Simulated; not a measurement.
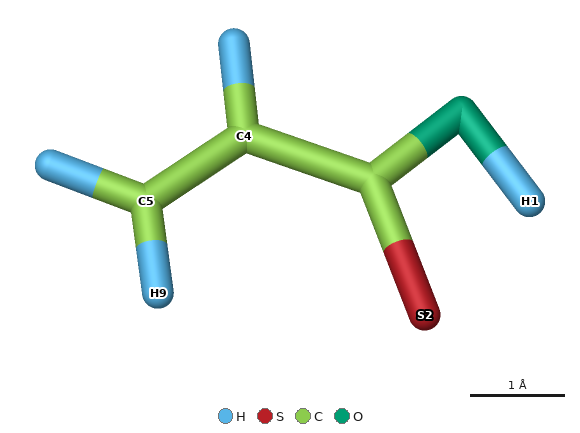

C₃H₄OS (coarse preliminary run), before the saddle-point search. A stick model, seen at a tilt.

The reaction that was planned forms H1–O6 and breaks H1–S2 (atoms numbered from 1 in input order).

Computed with RKS PBE0-D4/def2-SVP.

Input
```yaml
crystal:
  periodic: [false, false, false]
  atoms:
    - {symbol: H, position_ang: [-0.822686, -1.048437, -2.190998]}
    - {symbol: S, position_ang: [0.392473, -1.756708, -1.070862]}
    - {symbol: C, position_ang: [-0.338620, -0.271594, -0.761280]}
    - {symbol: C, position_ang: [-0.135920, 0.627632, 0.372344]}
    - {symbol: C, position_ang: [0.700010, 0.357681, 1.380513]}
    - {symbol: O, position_ang: [-1.175955, 0.062223, -1.677447]}
    - {symbol: H, position_ang: [-0.724350, 1.549728, 0.342794]}
    - {symbol: H, position_ang: [0.826974, 1.051574, 2.215203]}
    - {symbol: H, position_ang: [1.278274, -0.572000, 1.389633]}
basis:
  gaussian: {orbitals: def2-SVP}
hamiltonian: {xc: pbe0, dispersion: d4}
saddle:
  f_tol: 0.04
  max_steps: 70
  order_check: false
  mode_guess:
    - [-0.9532, 1.2660, -0.2198]
    - [0.6758, -0.3939, 0.6230]
    - [0.0000, 0.0000, 0.0000]
    - [0.0000, 0.0000, 0.0000]
    - [0.0000, 0.0000, 0.0000]
    - [0.2774, -0.8721, -0.4032]
    - [0.0000, 0.0000, 0.0000]
    - [0.0000, 0.0000, 0.0000]
    - [0.0000, 0.0000, 0.0000]
```

> Where does the saddle-point search end?

The search converged after 7 steps with a largest force component of 0.0026 eV/Å and a curvature of −18.09 eV/Å² along the mode that it followed. The largest move after the best rigid fit is that of H1, 0.12 Å. Largest moves by element: H 0.12 Å, S 0.05 Å, C 0.05 Å, O 0.02 Å. Some distances before and after: H1–S2 1.798 → 1.627 Å, H1–O6 1.274 → 1.349 Å, S2–C3 1.684 → 1.710 Å, C3–O6 1.285 → 1.264 Å. Among the angles between lasting bonds that change: C4–C3–O6 118.9° → 121.3°, S2–C3–O6 112.4° → 110.3°. The run took roughly 60 core-seconds on a shared host.

Final geometry:

```xyz
9

H    -0.7368   -1.1175   -2.1329
S     0.3558   -1.7456   -1.1036
C    -0.3688   -0.2337   -0.7689
C    -0.1464    0.6456    0.3770
C     0.6979    0.3531    1.3712
O    -1.1827    0.0743   -1.6849
H    -0.7291    1.5715    0.3635
H     0.8404    1.0326    2.2150
H     1.2699   -0.5803    1.3635
```

After the run, drawn alike:

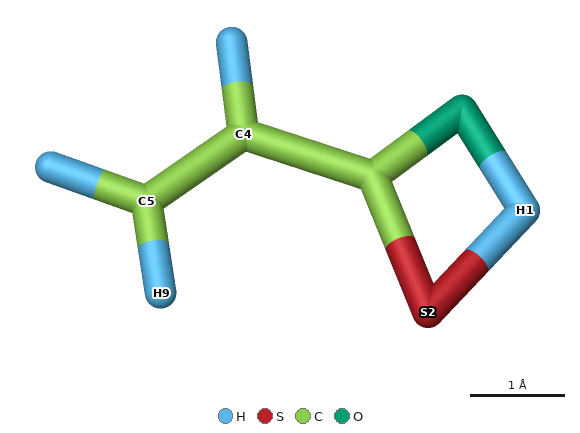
